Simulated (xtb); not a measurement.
C$_{2}$H$_{7}$NOSi: geometry relaxation (part 1 of 6)

- system: C$_{2}$H$_{7}$NOSi
- method: GFN-FF (xtb 6.7.1)

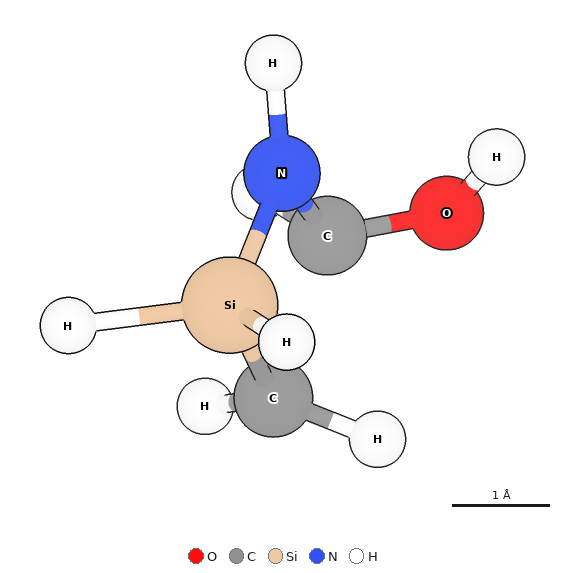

**Figure 1.** The structure as given in the input (ball-and-stick view, seen at an oblique angle).

The input (mol.coord)
```
$coord
     -2.965352565584      1.827648621432      1.660235894325  o
     -0.647818902509      1.061899470389      1.101447658726  c
      0.221776368260     -2.186658790588      1.552411901106  c
      1.193199531254     -1.325675001769     -1.880621424157  si
      0.322179406987      1.630455700327     -1.178453998304  n
     -3.877495020049      2.622533569864      0.203969478988  h
      0.725072796210      2.289628077393      2.611495679570  h
      1.545909353511     -2.013435155648      3.084239015537  h
     -1.874665007413     -2.840813944793      1.784668690453  h
      0.034289080531     -2.688677763678     -4.270627973838  h
      4.338278279374     -1.909201642066     -1.765128922325  h
      0.620535036722      3.608040861665     -2.100200040934  h
$end
```

Hardware: 1 thread of Arm Neoverse V1, 24 GiB of memory available, shared host.

Launch command:
```bash
xtb mol.coord --json --gff -o vtight > out.txt 2> xtb.err
```

The program's output
```
* xtb version 6.7.1
   ID    Z sym.   atoms
    1    8 o      1
    2    6 c      2, 3
    3   14 si     4
    4    7 n      5
    5    1 h      6-12

           -------------------------------------------------
          |                Calculation Setup                |
           -------------------------------------------------

          program call               : xtb mol.coord --json --gff -o vtight
          coordinate file            : mol.coord
          omp threads                :                     1

molecular fragmentation (1/2 indicates fragments):
111111211121
# atoms in fragment 1/2:    10     2
 fragment masses (1/2) :       87.15        2.02
CMA distance (Bohr)    :   2.803
constraining FC (au)   :  0.0500

          ==================== Thresholds ====================
          CN  :   150.00000
          rep :   500.00000
          disp:  2500.00000
          HB1 :   250.00000
          HB2 :   450.00000

          Pauling EN used:
          Z : 1  EN :  2.20
          Z : 6  EN :  2.55
          Z : 7  EN :  3.04
          Z : 8  EN :  3.44
          Z :14  EN :  1.90
          electric field strengths (au): 0.000

           -------------------------------------------------
          |           Force Field Initialization            |
           -------------------------------------------------

          distances ...
          ----------------------------------------
          generating topology and atomic info file ...
          pair mat ...
          computing topology distances matrix with Floyd-Warshall algo ...
          making topology EEQ charges ...
          #fragments for EEQ constrain: 1
          ----------------------------------------
          generating topology and atomic info file ...
          pair mat ...
          computing topology distances matrix with Floyd-Warshall algo ...
          making topology EEQ charges ...
          #fragments for EEQ constrain: 1
          rings ...
          # BATM   67
          # H in HB   4

  atom   neighbors  erfCN metchar sp-hybrid imet pi  qest     coordinates
    1  o       2    1.91   0.00         3    0    0  -0.444   -2.965353    1.827649    1.660236
    2  c       5    3.76   0.00         3    0    0   0.124   -0.647819    1.061899    1.101448
    3  c       4    3.38   0.00         3    0    0  -0.062    0.221776   -2.186659    1.552412
    4  si      5    3.71   0.13         5    0    0   0.138    1.193200   -1.325675   -1.880621
    5  n       3    2.75   0.00         2    0    0  -0.238    0.322179    1.630456   -1.178454
    6  h       1    0.97   0.01         0    0    0   0.225   -3.877495    2.622534    0.203969
    7  h       1    0.87   0.05         0    0    0   0.034    0.725073    2.289628    2.611496
    8  h       1    0.98   0.00         0    0    0   0.045    1.545909   -2.013435    3.084239
    9  h       1    0.95   0.02         0    0    0   0.045   -1.874665   -2.840814    1.784669
   10  h       1    0.90   0.03         0    0    0   0.007    0.034289   -2.688678   -4.270628
   11  h       1    0.74   0.07         0    0    0   0.007    4.338278   -1.909202   -1.765129
   12  h       1    0.93   0.03         0    0    0   0.118    0.620535    3.608041   -2.100200

          #atoms :   12
          #bonds :   13
          #angl  :   30
          #tors  :   55
          #nmol  :   1
          #optfrag :   1
           -------------------------------------------------
          |                   G F N - F F                   |
          |          A general generic force-field          |
          |                  Version 1.0.3                  |
           -------------------------------------------------
          Number of HB bonds (bound hydrogen)     7
          Number of HB bonds (unbound hydrogen)   5
          Number of XB bonds                      0

 E+G (total)                   0 d,  0 h,  0 min,  0.000 sec
 distance/D3 list               ...        0 min,  0.000 sec (  0.748%)
 non bonded repulsion           ...        0 min,  0.000 sec (  6.347%)
 dCN                            ...        0 min,  0.000 sec (  6.305%)
 EEQ energy and q               ...        0 min,  0.000 sec ( 10.967%)
 D3                             ...        0 min,  0.000 sec (  8.246%)
 EEQ gradient                   ...        0 min,  0.000 sec (  2.068%)
 bonds                          ...        0 min,  0.000 sec (  6.693%)
 bend and torsion               ...        0 min,  0.000 sec ( 19.048%)
 bonded ATM                     ...        0 min,  0.000 sec (  3.508%)
 HB/XB (incl list setup)        ...        0 min,  0.000 sec ( 29.212%)

         :::::::::::::::::::::::::::::::::::::::::::::::::::::
         ::                     SUMMARY                     ::
         :::::::::::::::::::::::::::::::::::::::::::::::::::::
         :: total energy              -1.731623729170 Eh    ::
         :: gradient norm              0.320575843550 Eh/a0 ::
         ::.................................................::
         :: bond energy               -1.812426294209 Eh    ::
         :: angle energy               0.090425675526 Eh    ::
         :: torsion energy             0.008389752483 Eh    ::
         :: repulsion energy           0.066657246384 Eh    ::
         :: electrostat energy        -0.078885611841 Eh    ::
         :: dispersion energy         -0.005491443202 Eh    ::
         :: HB energy                 -0.000000001636 Eh    ::
         :: XB energy                  0.000000000000 Eh    ::
         :: bonded atm energy         -0.000293052674 Eh    ::
         :: external energy            0.000000000000 Eh    ::
         :: add. restraining           0.000000000000 Eh    ::
         :: total charge               0.000000000000 e     ::
         :::::::::::::::::::::::::::::::::::::::::::::::::::::

      -----------------------------------------------------------
     |                   =====================                   |
     |                        A N C O P T                        |
     |                   =====================                   |
     |               Approximate Normal Coordinate               |
     |                Rational Function Optimizer                |
      -----------------------------------------------------------

          ...................................................
          :                      SETUP                      :
          :.................................................:
          :   optimization level         verytight          :
          :   max. optcycles                   240          :
          :   ANC micro-cycles                  20          :
          :   degrees of freedom                30          :
          :.................................................:
          :   RF solver                   davidson          :
          :   write xtbopt.log                true          :
          :   linear?                        false          :
          :   energy convergence         0.1000000E-06 Eh   :
          :   grad. convergence          0.2000000E-03 Eh/α :
          :   maximum RF displ.          1.0000000          :
          :   Hlow (freq-cutoff)         0.1000000E-01      :
          :   Hmax (freq-cutoff)         5.0000000          :
          :   S6 in model hess.         20.0000000          :
          ...................................................

generating ANC from exact Hessian ...
Using GFN-FF Lindh-Hessian
 Shifting diagonal of input Hessian by    4.5857335163600665E-003
 Lowest  eigenvalues of input Hessian
    0.000000    0.000000    0.000000    0.000000    0.000000    0.000000
    0.010000    0.015885    0.022427    0.023540    0.027489    0.041266
    0.045173    0.050754    0.076497    0.102632    0.113231    0.141900
 Highest eigenvalues
    1.420920    1.656607    1.875972    2.409099    2.541669    3.808113

........................................................................
.............................. CYCLE    1 ..............................
........................................................................
     iter. time                 ...        0 min,  0.000 sec
 * total energy  :    -1.7316237 Eh     change        0.0000000E+00 Eh
   gradient norm :     0.3205758 Eh/α   predicted     0.0000000E+00 (   0.00%)
   displ. norm   :     0.5273587 α      lambda       -0.1135839E+00
   maximum displ.:     0.2977389 α      in ANC's #16, #10, #11, ...

........................................................................
.............................. CYCLE    2 ..............................
........................................................................
     iter. time                 ...        0 min,  0.000 sec
 * total energy  :    -1.8088288 Eh     change       -0.7720505E-01 Eh
   gradient norm :     0.1635341 Eh/α   predicted    -0.7258617E-01 (  -5.98%)
   displ. norm   :     0.3464578 α      lambda       -0.3859819E-01
   maximum displ.:     0.1654882 α      in ANC's #15, #16, #12, ...

........................................................................
.............................. CYCLE    3 ..............................
........................................................................
     iter. time                 ...        0 min,  0.000 sec
 * total energy  :    -1.8288779 Eh     change       -0.2004913E-01 Eh
   gradient norm :     0.0637564 Eh/α   predicted    -0.2161563E-01 (   7.81%)
   displ. norm   :     0.2472506 α      lambda       -0.8688231E-02
   maximum displ.:     0.1412520 α      in ANC's #1, #3, #20, ...

........................................................................
.............................. CYCLE    4 ..............................
........................................................................
     iter. time                 ...        0 min,  0.000 sec
 * total energy  :    -1.8353442 Eh     change       -0.6466250E-02 Eh
   gradient norm :     0.0405111 Eh/α   predicted    -0.4609683E-02 ( -28.71%)
   displ. norm   :     0.4903085 α      lambda       -0.8290665E-02
   maximum displ.:     0.3817527 α      in ANC's #1, #3, #2, ...

........................................................................
.............................. CYCLE    5 ..............................
........................................................................
     iter. time                 ...        0 min,  0.000 sec
 * total energy  :    -1.8388452 Eh     change       -0.3501002E-02 Eh
   gradient norm :     0.0571473 Eh/α   predicted    -0.5141871E-02 (  46.87%)
   displ. norm   :     0.3270247 α      lambda       -0.5346899E-02
   maximum displ.:     0.2614548 α      in ANC's #1, #3, #7, ...

........................................................................
.............................. CYCLE    6 ..............................
........................................................................
     iter. time                 ...        0 min,  0.000 sec
 * total energy  :    -1.8397090 Eh     change       -0.8638761E-03 Eh
   gradient norm :     0.0359288 Eh/α   predicted    -0.2959367E-02 ( 242.57%)
   displ. norm   :     0.1483437 α      lambda       -0.2113522E-02
   maximum displ.:     0.1287130 α      in ANC's #1, #5, #2, ...

........................................................................
.............................. CYCLE    7 ..............................
........................................................................
     iter. time                 ...        0 min,  0.000 sec
 * total energy  :    -1.8412340 Eh     change       -0.1525009E-02 Eh
   gradient norm :     0.0178002 Eh/α   predicted    -0.1080016E-02 ( -29.18%)
   displ. norm   :     0.3161822 α      lambda       -0.2021710E-02
   maximum displ.:     0.2622253 α      in ANC's #1, #3, #5, ...

........................................................................
.............................. CYCLE    8 ..............................
........................................................................
     iter. time                 ...        0 min,  0.000 sec
 * total energy  :    -1.8419978 Eh     change       -0.7637625E-03 Eh
   gradient norm :     0.0375266 Eh/α   predicted    -0.1111912E-02 (  45.58%)
   displ. norm   :     0.1008805 α      lambda       -0.1286131E-02
   maximum displ.:     0.0789719 α      in ANC's #3, #1, #4, ...

........................................................................
.............................. CYCLE    9 ..............................
........................................................................
     iter. time                 ...        0 min,  0.000 sec
 * total energy  :    -1.8428702 Eh     change       -0.8724206E-03 Eh
   gradient norm :     0.0195850 Eh/α   predicted    -0.6496103E-03 ( -25.54%)
   displ. norm   :     0.2232321 α      lambda       -0.1166857E-02
   maximum displ.:     0.1734731 α      in ANC's #3, #1, #5, ...

........................................................................
.............................. CYCLE   10 ..............................
........................................................................
     iter. time                 ...        0 min,  0.000 sec
 * total energy  :    -1.8437143 Eh     change       -0.8441019E-03 Eh
   gradient norm :     0.0108653 Eh/α   predicted    -0.6125010E-03 ( -27.44%)
   displ. norm   :     0.2921299 α      lambda       -0.1022221E-02
   maximum displ.:     0.1894758 α      in ANC's #3, #1, #7, ...
```

Time and hardware: the xtb run behind this (12 atoms in its input) took 0.03 s of wall time on one thread of Arm Neoverse V1. The machine was shared with other jobs.
